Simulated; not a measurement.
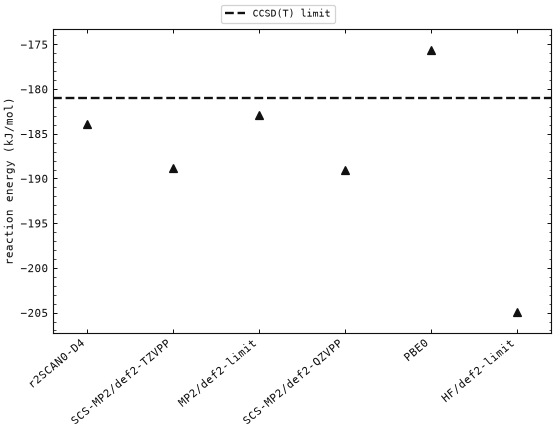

Electronic reaction energy of C₂H₇AlFN (C[NH][Al]([CH3])[F]) + HF (F) → CH₄AlF₂N (C[NH][Al]([F])[F]) + CH₄ (C) (SMILES in brackets) at several levels (functionals in def2-TZVPP unless a basis is named), isolated molecules at PBE0-D4 triple-zeta geometries, minima by their frequencies, no zero-point or thermal terms. The line is frozen-core CCSD(T) at the basis limit (MP2 extrapolated from triple and quadruple zeta, plus CCSD(T) less MP2 in a smaller set). No dispersion term is added to PBE0. The distance of SCS-MP2/def2-TZVPP and SCS-MP2/def2-QZVPP to the limit includes basis error.

**What do zero-point energy and temperature add?**

Zero-point change 6.4 kJ/mol; at 298.15 K and 1 bar the CCSD(T) limit plus thermal terms gives an enthalpy of reaction of −176.8 and a free energy of −172.2 kJ/mol (harmonic PBE0-D4 modes, ideal gas).

**Give the values.**

```csv
level,kJ/mol,less CCSD(T) limit
r2SCAN0-D4,−183.9,−2.9
SCS-MP2/def2-TZVPP,−188.9,−7.9
MP2/def2-limit,−183.0,−2.0
SCS-MP2/def2-QZVPP,−189.0,−8.1
PBE0,−175.7,5.3
HF/def2-limit,−204.9,−24.0
CCSD(T) limit,−181.0,0.0
```

Caveats: one conformer of each flexible molecule.
